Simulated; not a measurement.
# WC3: one candidate of a structure search

The task: take a trial cell of WC3 to zero force and stress.

Method: DFT PBE, scalar-relativistic, plane waves, PAW.

## (1) The system as given

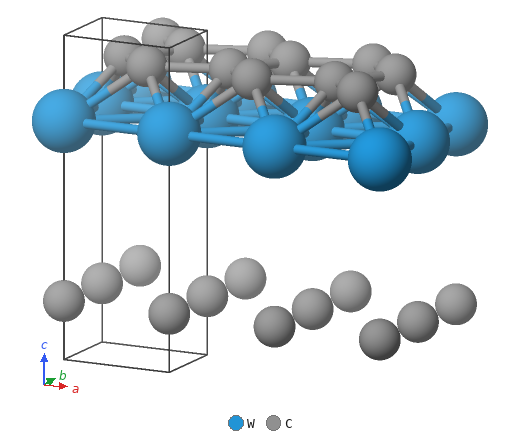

The starting structure, seen slightly off an axis (tungsten blue, carbon grey). 3×2×1 cells are drawn. Atoms on the faces are drawn again on the opposite ones.

Structure file:

```xyz
4
Lattice="2.9674 0.0000 0.0000 -1.4837 2.5699 0.0000 0.0000 0.0000 6.5285" Properties=species:S:1:pos:R:3 pbc="T T T"
W     0.0000    0.0000    4.8031
C     0.0000    0.0000    1.1794
C     0.0000    1.7132    5.9571
C     1.4837    0.8566    5.9571
```

Recipe of the guess: random cell by space group and Wyckoff sites (P6mm, No. 183). Its size is a rough estimate.

## (2) A first look at the guess

The input, input.yaml:

```yaml
crystal:
  lattice:
    - [2.96742933, 0.0, 0.0]
    - [-1.48371466, 2.56986918, 0.0]
    - [0.0, 0.0, 6.5285262]
  atoms:
    - { symbol: W, position: [0.0, 0.0, 0.73570894] }
    - { symbol: C, position: [0.0, 0.0, 0.18064626] }
    - { symbol: C, position: [0.33333333, 0.66666667, 0.9124668] }
    - { symbol: C, position: [0.66666667, 0.33333333, 0.9124668] }
basis:
  ecutwfc: 420
kpoints:
  mp_grid: { grid: [6, 6, 4] }
hamiltonian:
  xc: pbe
scf:
  occupations: { method: gaussian, width: 0.1 }
  lower_state_search: "off"
output:
  forces: true
  stress: true
  eigenvalues: true
```

Command:

```sh
> dft run input.yaml --threads 1 --pin off --max-ram 2560MiB --backend cpu --events-out ev --progress --plain --runs-dir out
```

Output (excerpt; [...] marks lines left out):

```text
[...]
SCF converged after 8 iterations
Free energy (F): -11123.088393 eV
[...]
E sigma→0 (E₀):  -11123.083215 eV
Entropy (-TS):   -0.010356 eV (-2.589 meV/atom)
Fermi energy:    10.612015 eV
[...]
--- Forces (eV/Å), atoms counted from 1 ---
  atom   1  W     -0.00000000    -0.00000000    -5.97210261
  atom   2  C     -0.00000000     0.00000000    -0.03464141
  atom   3  C      0.00000000     0.00000000     3.00338312
  atom   4  C     -0.00000000     0.00000000     3.00338312
[...]
--- Stress (GPa, compression-positive) ---
       15.055190       0.000000      -0.000000
        0.000000      15.055190       0.000000
       -0.000000       0.000000      10.309712
  P = ⅓ Tr σ = 13.4734 GPa (134.734 kbar)
--- Band table (eV; the first three rows and the last of 21) ---
  k-point 0: bands = ["-63.8622", "-28.4061", "-28.0230", "-28.0230", "-8.1563", "-1.0444", "2.6515", "2.6515", "3.0248", "8.1180", "8.1180", "8.9184", "9.1336", "10.5160", "12.1062", "12.1062", "12.5088"]
[...]
```

It took 1.7 s on 1 thread of Arm Neoverse V2, shared host; peak memory 0.29 GiB.

From the probe: pressure 13.5 GPa, largest force 5.97 eV/Å, gap on this mesh none (metal). A cheap, loose relaxation comes first.

## (3) Rough relaxation on the coarse mesh

input.yaml: that of step 2 with these lines changed.

```diff
@@ -23 +23,6 @@
   eigenvalues: true
+relax:
+  adjacent_minimum: "off"
+  f_tol: 0.04
+  max_steps: 70
+  cell: { stress_tol: 0.4 }
```

Command:

```sh
> dft run input.yaml --threads 1 --pin off --max-ram 2560MiB --backend cpu --events-out ev --progress --plain --runs-dir out
```

Output:

```text
Warning: RAYON_NUM_THREADS=1 ignored (pool sized by the plan → 1); use --threads N
Engine: dft, aarch64-unknown-linux-gnu
Pseudopotentials: kind: paw
Pseudopotential: W, paw, valence charge 14, recommended cutoff 420 eV (normal), W.paw
Pseudopotential: C, paw, valence charge 4, recommended cutoff 420 eV (normal), C.paw
Functional definition: PBE
  parameter kappa = 0.804
  parameter beta = 0.06672455060314922
  exchange = pbe_x(kappa = kappa, mu = beta*pi^2/3)
  correlation = pbe_c(beta = beta)
Crystal: 4 atoms, lattice volume = 49.786 Å³
Basis set: ecut = 420 eV, 921 PW (Γ), exchange–correlation on 40×40×90 points (8 copies of the dense FFT grid, shifted against one another)
Bands: 17, of which v1, the nominal top of the filled ones, is band 13 counted from 1 (12 counted from 0)
Symmetry: 12 space group operations
Space group: P6mm (ITA 183), of the structure as read, at distance tolerance 3.7e-5 Å
k-points: 21 of 144 (time reversal used)
Non-local potential: W, projectors of the file, l = 0: 3, l = 1: 2, l = 2: 2, l = 3: 1
Non-local potential: C, projectors of the file, l = 0: 2, l = 1: 2, l = 2: 1
PAW form: soft (Blöchl's): semilocal exchange-correlation on the pseudo side does not see the compensation charge
PAW one-centre angular grid: W, 590 points (default); XC on 64 Gauss nodes
PAW one-centre angular grid: C, 110 points (default); XC on 64 Gauss nodes
Initial density: superposition of atomic densities (neutral atoms: chi_scale 0, normalization atom), corrected by the library's trained network
Initial wavefunctions: pseudopotential atomic-orbital guess
Functional: x = pbe(κ = 0.804, μ = 0.2195149727645171), c = pbe(β = 0.06672455060314922)
SCF iter   1: F=—  HF=-11123.209925 eV  |F-HF|=—  |Δ(HF+E_count)|=         —  Δρ=2.83e-2  dr2=7.72e-1  ethr=1.77e-3  ⟨swp⟩=5.8  Hψ=1872  notcnv=0
preconditioner: auto → LDOS  [metal: Δε(μ)=0.029 eV  Ē_g=8.074 eV  σ=0.100 eV  W_gap=0.16  n_scr=10 (ndim 8)  ℏωp=22.3 eV  f_vac=0.048  D(μ)=3.03/eV (n_scr^D=36)  β→1.0]
SCF iter   2: F=—  HF=-11123.128869 eV  |F-HF|=—  |Δ(HF+E_count)|=   8.11e-2  Δρ=1.50e-2  dr2=1.92e-1  ethr=1.77e-3  ⟨swp⟩=2.9  Hψ=786  notcnv=0
SCF iter   3: F=—  HF=-11123.090912 eV  |F-HF|=—  |Δ(HF+E_count)|=   3.80e-2  Δρ=4.07e-3  dr2=2.21e-2  ethr=7.40e-4  ⟨swp⟩=2.2  Hψ=650  notcnv=0
SCF iter   4: F=—  HF=-11123.088222 eV  |F-HF|=—  |Δ(HF+E_count)|=   2.69e-3  Δρ=1.17e-3  dr2=1.06e-3  ethr=8.49e-5  ⟨swp⟩=2.2  Hψ=516  notcnv=0
SCF iter   5: F=—  HF=-11123.088421 eV  |F-HF|=—  |Δ(HF+E_count)|=   1.99e-4  Δρ=6.55e-4  dr2=5.59e-4  ethr=4.08e-6  ⟨swp⟩=2.0  Hψ=518  notcnv=0
SCF iter   6: F=—  HF=-11123.088383 eV  |F-HF|=—  |Δ(HF+E_count)|=   3.80e-5  Δρ=1.18e-4  dr2=7.74e-6  ethr=2.15e-6  ⟨swp⟩=2.0  Hψ=427  notcnv=0
SCF iter   7: F=—  HF=-11123.088393 eV  |F-HF|=—  |Δ(HF+E_count)|=   9.86e-6  Δρ=4.21e-5  dr2=1.26e-6  ethr=2.98e-8  ⟨swp⟩=2.0  Hψ=539  notcnv=0
SCF iter   8: F=-11123.088393 eV  HF=-11123.088393 eV  |F-HF|=2.74e-8  |Δ(HF+E_count)|=   1.32e-8  Δρ=1.28e-5  dr2=9.91e-8  ethr=3.85e-10  ⟨swp⟩=5.0  Hψ=1848  notcnv=0
SCF 1 converged in 8 iterations: F = -11123.088393 eV  dr2 = 9.91e-8
relax step   1: F+E_penalty+E_count = -11123.08839292 eV  Δ(F+E_penalty+E_count) = +0.000e0 eV  max|allowed force component| = 5.972e0 eV/Å  Δτ_max = 0.0000 Å  P = +13.473 GPa  Ω = 49.786 Å³  (8 SCF iters, dr2 threshold 1.00e-7 eV, accepted)
[... from here on, the SCF cycles and remarks between the steps are left out ...]
relax step   2: F+E_penalty+E_count = -11123.99694558 eV  Δ(F+E_penalty+E_count) = -9.086e-1 eV  max|allowed force component| = 5.029e0 eV/Å  Δτ_max = 0.1539 Å  P = +0.895 GPa  Ω = 47.429 Å³  energy of the carried Pulay correction = +5.207e-3 eV  (8 SCF iters, dr2 threshold 4.00e-7 eV, accepted)
relax step   3: F+E_penalty+E_count = -11125.07332409 eV  Δ(F+E_penalty+E_count) = -1.076e0 eV  max|allowed force component| = 3.362e0 eV/Å  Δτ_max = 0.1947 Å  P = -11.525 GPa  Ω = 44.944 Å³  energy of the carried Pulay correction = +1.098e-2 eV  (7 SCF iters, dr2 threshold 4.00e-7 eV, accepted)
relax step   4: F+E_penalty+E_count = -11126.35196389 eV  Δ(F+E_penalty+E_count) = -1.279e0 eV  max|allowed force component| = 4.120e0 eV/Å  Δτ_max = 0.1932 Å  P = -16.477 GPa  Ω = 41.957 Å³  energy of the carried Pulay correction = +1.833e-2 eV  (7 SCF iters, dr2 threshold 4.00e-7 eV, accepted)
relax step   5: F+E_penalty+E_count = -11127.85020731 eV  Δ(F+E_penalty+E_count) = -1.498e0 eV  max|allowed force component| = 4.527e0 eV/Å  Δτ_max = 0.1934 Å  P = -12.757 GPa  Ω = 38.889 Å³  energy of the carried Pulay correction = +2.640e-2 eV  (8 SCF iters, dr2 threshold 4.00e-7 eV, accepted)
relax step   6: F+E_penalty+E_count = -11128.38708517 eV  Δ(F+E_penalty+E_count) = -5.369e-1 eV  max|allowed force component| = 2.762e0 eV/Å  Δτ_max = 0.1950 Å  P = +9.431 GPa  Ω = 36.900 Å³  energy of the carried Pulay correction = +3.194e-2 eV  (7 SCF iters, dr2 threshold 4.00e-7 eV, accepted)
relax step   7: F+E_penalty+E_count = -11128.96275698 eV  Δ(F+E_penalty+E_count) = -5.757e-1 eV  max|allowed force component| = 1.502e0 eV/Å  Δτ_max = 0.0152 Å  P = -6.926 GPa  Ω = 38.548 Å³  energy of the carried Pulay correction = +2.733e-2 eV  (7 SCF iters, dr2 threshold 4.00e-7 eV, accepted)
relax step   8: F+E_penalty+E_count = -11129.50480742 eV  Δ(F+E_penalty+E_count) = -5.421e-1 eV  max|allowed force component| = 5.168e-1 eV/Å  Δτ_max = 0.0677 Å  P = -6.466 GPa  Ω = 39.240 Å³  energy of the carried Pulay correction = +2.545e-2 eV  (7 SCF iters, dr2 threshold 4.00e-7 eV, accepted)
relax step   9: F+E_penalty+E_count = -11129.99770432 eV  Δ(F+E_penalty+E_count) = -4.929e-1 eV  max|allowed force component| = 4.072e-1 eV/Å  Δτ_max = 0.0413 Å  P = +1.549 GPa  Ω = 38.816 Å³  energy of the carried Pulay correction = +2.660e-2 eV  (7 SCF iters, dr2 threshold 4.00e-7 eV, accepted)
relax step  10: F+E_penalty+E_count = -11130.28088234 eV  Δ(F+E_penalty+E_count) = -2.832e-1 eV  max|allowed force component| = 3.550e-1 eV/Å  Δτ_max = 0.0566 Å  P = +1.519 GPa  Ω = 39.833 Å³  energy of the carried Pulay correction = +2.386e-2 eV  (8 SCF iters, dr2 threshold 4.00e-7 eV, accepted)
relax step  11: F+E_penalty+E_count = -11130.46300718 eV  Δ(F+E_penalty+E_count) = -1.821e-1 eV  max|allowed force component| = 6.237e-1 eV/Å  Δτ_max = 0.0397 Å  P = +3.982 GPa  Ω = 40.443 Å³  energy of the carried Pulay correction = +2.224e-2 eV  (7 SCF iters, dr2 threshold 4.00e-7 eV, accepted)
relax step  12: F+E_penalty+E_count = -11130.57413059 eV  Δ(F+E_penalty+E_count) = -1.111e-1 eV  max|allowed force component| = 1.577e-1 eV/Å  Δτ_max = 0.0565 Å  P = +2.833 GPa  Ω = 42.065 Å³  energy of the carried Pulay correction = +1.805e-2 eV  (6 SCF iters, dr2 threshold 4.00e-7 eV, accepted)
relax step  13: F+E_penalty+E_count = -11130.65306679 eV  Δ(F+E_penalty+E_count) = -7.894e-2 eV  max|allowed force component| = 1.468e-1 eV/Å  Δτ_max = 0.0751 Å  P = +1.253 GPa  Ω = 43.424 Å³  energy of the carried Pulay correction = +1.466e-2 eV  (7 SCF iters, dr2 threshold 4.00e-7 eV, accepted)
relax step  14: F+E_penalty+E_count = -11130.68741197 eV  Δ(F+E_penalty+E_count) = -3.435e-2 eV  max|allowed force component| = 3.384e-1 eV/Å  Δτ_max = 0.0579 Å  P = +2.065 GPa  Ω = 44.766 Å³  energy of the carried Pulay correction = +1.140e-2 eV  (7 SCF iters, dr2 threshold 4.00e-7 eV, accepted)
relax step  15: F+E_penalty+E_count = -11130.69571827 eV  Δ(F+E_penalty+E_count) = -8.306e-3 eV  max|allowed force component| = 2.192e-1 eV/Å  Δτ_max = 0.0231 Å  P = +1.378 GPa  Ω = 45.760 Å³  energy of the carried Pulay correction = +9.048e-3 eV  (7 SCF iters, dr2 threshold 4.00e-7 eV, accepted)
relax step  16: F+E_penalty+E_count = -11130.69624693 eV  Δ(F+E_penalty+E_count) = -5.287e-4 eV  max|allowed force component| = 2.149e-2 eV/Å  Δτ_max = 0.0074 Å  P = -0.657 GPa  Ω = 46.148 Å³  energy of the carried Pulay correction = +8.142e-3 eV  (7 SCF iters, dr2 threshold 4.00e-7 eV, accepted)
relax step  17: F+E_penalty+E_count = -11130.69682413 eV  Δ(F+E_penalty+E_count) = -5.772e-4 eV  max|allowed force component| = 1.407e-2 eV/Å  Δτ_max = 0.0003 Å  P = -0.056 GPa  Ω = 46.031 Å³  energy of the carried Pulay correction = +8.415e-3 eV  (6 SCF iters, dr2 threshold 4.00e-7 eV, accepted)
relax step  18: F+E_penalty+E_count = -11130.79463631 eV  Δ(F+E_penalty+E_count) = -9.781e-2 eV  max|allowed force component| = 6.082e-2 eV/Å  Δτ_max = 0.0000 Å  P = +1.767 GPa  Ω = 46.031 Å³  stress off target by 5.48e0 GPa  SCF on the basis re-selected at this cell (its energy is not comparable with the rows above)  (7 SCF iters)
relax step  19: F+E_penalty+E_count = -11130.84717427 eV  Δ(F+E_penalty+E_count) = -5.254e-2 eV  max|allowed force component| = 1.472e-1 eV/Å  Δτ_max = 0.0536 Å  P = +1.726 GPa  Ω = 47.602 Å³  energy of the carried Pulay correction = -3.660e-3 eV  (8 SCF iters, dr2 threshold 4.00e-7 eV, accepted)
relax step  20: F+E_penalty+E_count = -11130.88507456 eV  Δ(F+E_penalty+E_count) = -3.790e-2 eV  max|allowed force component| = 1.362e-1 eV/Å  Δτ_max = 0.0244 Å  P = +1.320 GPa  Ω = 49.172 Å³  energy of the carried Pulay correction = -7.216e-3 eV  (8 SCF iters, dr2 threshold 4.00e-7 eV, accepted)
relax step  21: F+E_penalty+E_count = -11130.90623206 eV  Δ(F+E_penalty+E_count) = -2.116e-2 eV  max|allowed force component| = 4.424e-2 eV/Å  Δτ_max = 0.0522 Å  P = +0.262 GPa  Ω = 50.854 Å³  energy of the carried Pulay correction = -1.089e-2 eV  (9 SCF iters, dr2 threshold 4.00e-7 eV, accepted)
relax step  22: F+E_penalty+E_count = -11130.90688637 eV  Δ(F+E_penalty+E_count) = -6.543e-4 eV  max|allowed force component| = 2.060e-3 eV/Å  Δτ_max = 0.0194 Å  P = -0.081 GPa  Ω = 51.726 Å³  energy of the carried Pulay correction = -1.278e-2 eV  (8 SCF iters, dr2 threshold 4.00e-7 eV, accepted)
relax step  23: F+E_penalty+E_count = -11130.95157001 eV  Δ(F+E_penalty+E_count) = -4.468e-2 eV  max|allowed force component| = 7.832e-3 eV/Å  Δτ_max = 0.0000 Å  P = +0.818 GPa  Ω = 51.726 Å³  stress off target by 1.87e0 GPa  SCF on the basis re-selected at this cell (its energy is not comparable with the rows above)  (7 SCF iters)
relax step  24: F+E_penalty+E_count = -11130.96245763 eV  Δ(F+E_penalty+E_count) = -1.089e-2 eV  max|allowed force component| = 1.575e-2 eV/Å  Δτ_max = 0.0363 Å  P = +0.313 GPa  Ω = 53.427 Å³  energy of the carried Pulay correction = -3.990e-3 eV  (8 SCF iters, dr2 threshold 4.00e-7 eV, accepted)
relax step  25: F+E_penalty+E_count = -11130.96322938 eV  Δ(F+E_penalty+E_count) = -7.718e-4 eV  max|allowed force component| = 3.933e-2 eV/Å  Δτ_max = 0.0386 Å  P = +0.386 GPa  Ω = 54.872 Å³  energy of the carried Pulay correction = -7.994e-3 eV  (8 SCF iters, dr2 threshold 4.00e-7 eV, accepted)
relax step  26: F+E_penalty+E_count = -11130.96056443 eV  Δ(F+E_penalty+E_count) = +2.665e-3 eV  max|allowed force component| = 7.730e-2 eV/Å  Δτ_max = 0.0078 Å  P = -0.808 GPa  Ω = 55.584 Å³  energy of the carried Pulay correction = -1.011e-2 eV  (9 SCF iters, rejected (line search))
relax step  27: F+E_penalty+E_count = -11130.96261764 eV  Δ(F+E_penalty+E_count) = +6.117e-4 eV  max|allowed force component| = 8.502e-3 eV/Å  Δτ_max = 0.0097 Å  P = -0.031 GPa  Ω = 55.183 Å³  energy of the carried Pulay correction = -8.908e-3 eV  (8 SCF iters, accepted)
relax step  28: F+E_penalty+E_count = -11130.97523875 eV  Δ(F+E_penalty+E_count) = -1.262e-2 eV  max|allowed force component| = 1.113e-2 eV/Å  Δτ_max = 0.0000 Å  P = +0.075 GPa  Ω = 55.183 Å³  stress off target by 4.53e-1 GPa  SCF on the basis re-selected at this cell (its energy is not comparable with the rows above)  (6 SCF iters)
relax step  29: F+E_penalty+E_count = -11130.97524998 eV  Δ(F+E_penalty+E_count) = -1.123e-5 eV  max|allowed force component| = 3.044e-3 eV/Å  Δτ_max = 0.0177 Å  P = +0.089 GPa  Ω = 56.072 Å³  energy of the carried Pulay correction = -1.915e-3 eV  (7 SCF iters, dr2 threshold 4.00e-7 eV, accepted)
relax step  30: F+E_penalty+E_count = -11130.97406046 eV  Δ(F+E_penalty+E_count) = +1.190e-3 eV  max|allowed force component| = 8.971e-3 eV/Å  Δτ_max = 0.0215 Å  P = +0.077 GPa  Ω = 56.775 Å³  energy of the carried Pulay correction = -3.544e-3 eV  (9 SCF iters, accepted)
relax step  31: F+E_penalty+E_count = -11130.97811162 eV  Δ(F+E_penalty+E_count) = -4.051e-3 eV  max|allowed force component| = 9.121e-3 eV/Å  Δτ_max = 0.0000 Å  P = +0.104 GPa  Ω = 56.775 Å³  stress off target by 1.95e-1 GPa  SCF on the basis re-selected at this cell (its energy is not comparable with the rows above)  (6 SCF iters)
basis re-selected at this cell: Δ(F+E_penalty+E_count) = -4.051e-3 eV, ΔP = +0.027 GPa vs the last step (what re-selecting the basis moved, of the pressure what is left beyond the Pulay correction that the steps carried, after the strain that the cell walked since its last selection, with what the two solves' SCF thresholds leave and, on support functions, any second-order correction that the steps lacked; it is no measure of the basis error at this ecutwfc). This SCF's stress stands 1.95e-1 GPa from its target on what of the cell is left free (relax.cell.stress_tol is 4.00e-1 GPa) and its largest allowed force component is 9.12e-3 eV/Å (relax.f_tol is 4.00e-2 eV/Å): within both
SCF converged after 6 iterations
Free energy (F): -11130.978112 eV
Harris-Foulkes:  -11130.978112 eV  (|F-HF|=2.46e-10)
Internal energy: -11130.963404 eV  (E = F + TS)
E sigma→0 (E₀):  -11130.970758 eV
Entropy (-TS):   -0.014708 eV (-3.677 meV/atom)
Fermi energy:    7.860124 eV
--- Per-component energies (eV) ---
  E_band       = -275.990877
  E_kinetic    = 705.190441
  E_local      = -2728.421783  (includes V_loc(G=0)·N_el)
  E_nonlocal   = 85.124606
  E_hartree    = 1107.790583
  E_xc         = -405.799652
  E_vxc        = -410.278194  (∫ρ·V_xc dr)
  E_paw        = -8859.038680  (= ΣΔE_a)
  E_vpaw       = -143.187345  (= ΣTr[D̂ρ^β])
  E_aug_tail   = -0.000039  (compensation charges beyond the density's cutoff)
  E_ewald      = -1035.808881
  E_smearing   = -0.014708  (= −TS)
  E_closure    = -0.000000  (closes the sum)
  Σ components = -11130.978112   (vs F -11130.978112, Δ=0.00e0)
--- Forces (eV/Å), atoms counted from 1 ---
  atom   1  W     -0.00000000     0.00000000     0.00911708
  atom   2  C      0.00000000    -0.00000000    -0.00629904
  atom   3  C      0.00000000     0.00000000    -0.00141589
  atom   4  C     -0.00000000    -0.00000000    -0.00141589
  max |Σ_I F_I| component: 1.37e-5 eV/Å
--- Stress (GPa, compression-positive) ---
        0.057756       0.000000       0.000000
       -0.000000       0.057756      -0.000000
        0.000000      -0.000000       0.195146
  P = ⅓ Tr σ = 0.1036 GPa (1.036 kbar)
--- Band table (eV; the first three rows and the last of 21) ---
  k-point 0: bands = ["-65.6094", "-30.0295", "-28.6954", "-28.6954", "-10.8965", "-4.0290", "0.7597", "1.0634", "4.7750", "4.7750", "4.7875", "7.5868", "7.6636", "7.6636", "11.5660", "11.5660", "14.1831"]
  k-point 1: bands = ["-65.6094", "-30.0295", "-28.6954", "-28.6954", "-10.8965", "-4.0295", "0.7921", "1.0339", "4.7484", "4.7747", "4.7747", "7.6636", "7.6636", "7.6739", "11.5659", "11.5659", "13.9681"]
  k-point 2: bands = ["-65.6094", "-30.0295", "-28.6954", "-28.6954", "-10.8965", "-4.0301", "0.8360", "0.9933", "4.7112", "4.7750", "4.7750", "7.6636", "7.6636", "7.7616", "11.5661", "11.5661", "13.6595"]
  k-point 20: bands = ["-65.2740", "-30.4515", "-30.4515", "-29.5709", "-4.4525", "-4.4525", "-2.0283", "0.8460", "4.6647", "4.6647", "6.9942", "6.9942", "7.9316", "7.9498", "7.9498", "8.9433", "8.9433"]
--- Relaxed structure (27 steps of the walk, 26 accepted, 4 SCFs on fresh bases) ---
  F+E_penalty+E_count = -11130.97811162 eV   max|allowed force component| = 9.121e-3 eV/Å   (the final SCF, on the basis selected at the relaxed cell)
  cell:  # Å, volume = 56.7752 Å³
    - [2.5433957733216728, -2.4742463371135446e-9, -2.1870382737200264e-26]
    - [-1.2716978845180762, 2.2026453528116594, 1.9469641594366318e-17]
    - [-2.506425953895261e-33, 4.94609087806427e-17, 10.134451545368803]
  atoms:
    - { symbol: W, position: [-5.390182196110185e-18, -1.0780364410384852e-17, 0.5063739466264416] }
    - { symbol: C, position: [2.8554350607469363e-18, 5.7108701311164595e-18, 0.3021358788866486] }
    - { symbol: C, position: [0.33333333333333337, 0.6666666666666667, 0.9663894872434552] }
    - { symbol: C, position: [0.6666666666666669, 0.3333333333333334, 0.9663894872434552] }
```

Run time: 58 s. Hardware: 1 thread of Arm Neoverse V2, shared host; peak memory 0.32 GiB.

The steps of the relaxation:

| step | energy from step 1 (eV/cell) | largest force component (eV/Å) | pressure (GPa) | volume (Å³) |
| --- | --- | --- | --- | --- |
| 1 | 0.0000 | 5.9721 | 13.47 | 49.79 |
| 2 | -0.9086 | 5.0293 | 0.89 | 47.43 |
| 3 | -1.9849 | 3.3623 | -11.53 | 44.94 |
| 4 | -3.2636 | 4.1202 | -16.48 | 41.96 |
| 5 | -4.7618 | 4.5268 | -12.76 | 38.89 |
| 6 | -5.2987 | 2.7620 | 9.43 | 36.90 |
| 7 | -5.8744 | 1.5025 | -6.93 | 38.55 |
| 8 | -6.4164 | 0.5168 | -6.47 | 39.24 |
| 9 | -6.9093 | 0.4072 | 1.55 | 38.82 |
| 10 | -7.1925 | 0.3550 | 1.52 | 39.83 |
| 11 | -7.3746 | 0.6237 | 3.98 | 40.44 |
| 12 | -7.4857 | 0.1577 | 2.83 | 42.06 |
| 13 | -7.5647 | 0.1468 | 1.25 | 43.42 |
| 14 | -7.5990 | 0.3384 | 2.07 | 44.77 |
| 15 | -7.6073 | 0.2192 | 1.38 | 45.76 |
| 16 | -7.6079 | 0.0215 | -0.66 | 46.15 |
| 17 | -7.6084 | 0.0141 | -0.06 | 46.03 |
| 18 | -7.7062 | 0.0608 | 1.77 | 46.03 |
| 19 | -7.7588 | 0.1472 | 1.73 | 47.60 |
| 20 | -7.7967 | 0.1362 | 1.32 | 49.17 |
| 21 | -7.8178 | 0.0442 | 0.26 | 50.85 |
| 22 | -7.8185 | 0.0021 | -0.08 | 51.73 |
| 23 | -7.8632 | 0.0078 | 0.82 | 51.73 |
| 24 | -7.8741 | 0.0158 | 0.31 | 53.43 |
| 25 | -7.8748 | 0.0393 | 0.39 | 54.87 |
| 26 | -7.8722 | 0.0773 | -0.81 | 55.58 |
| 27 | -7.8742 | 0.0085 | -0.03 | 55.18 |
| 28 | -7.8868 | 0.0111 | 0.08 | 55.18 |
| 29 | -7.8869 | 0.0030 | 0.09 | 56.07 |
| 30 | -7.8857 | 0.0090 | 0.08 | 56.78 |
| 31 | -7.8897 | 0.0091 | 0.10 | 56.78 |

Step 1 is the start. Steps 18, 23, 28, 31 each repeat the geometry before them on a plane-wave basis chosen anew, so the energy can jump there without any move. Step 26 was tried and not accepted. The walk judges its steps with a correction for the finite basis (Pulay term) that this column leaves out, so accepted steps can climb here and lower ones be refused.

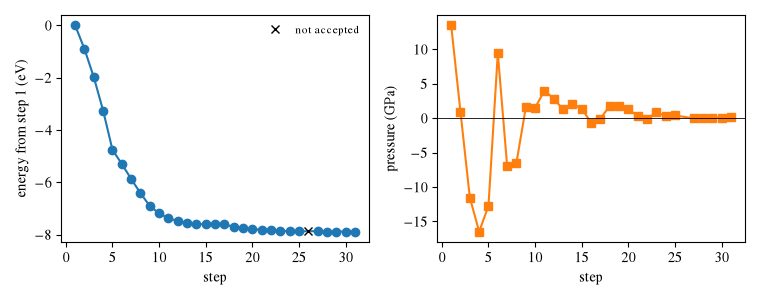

Energy and pressure along the relaxation.

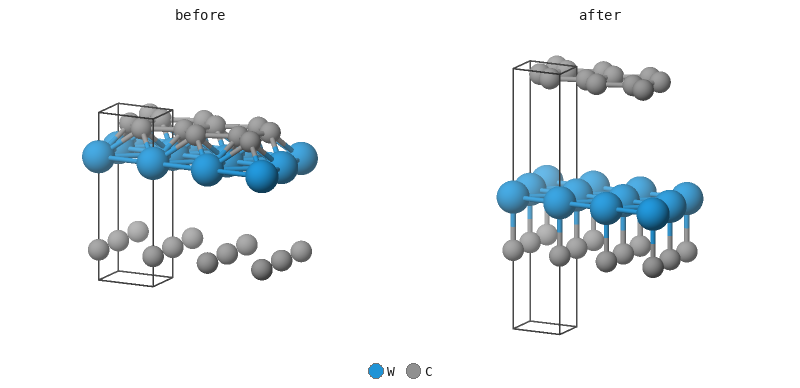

The structure before (left) and after (right) the relaxation, drawn at the same scale.

|  | before | after | change |
| --- | --- | --- | --- |
| a (Å) | 2.967 | 2.543 | -14.3 % |
| b (Å) | 2.967 | 2.543 | -14.3 % |
| c (Å) | 6.529 | 10.134 | +55.2 % |
| volume (Å³/atom) | 12.45 | 14.19 | +14.0 % |
| shortest distance (Å) | 1.713 | 1.468 | -14.3 % |
| space group (0.01 Å) | P6mm | P6mm | same |

The end holds layers, chains or molecules that no bond joins, and this functional has no dispersion term, so the space between them comes out too large.

The run keeps the 12 symmetry operations of the start, so it could not have lowered the symmetry.

(Continued in part 2 of 3.)
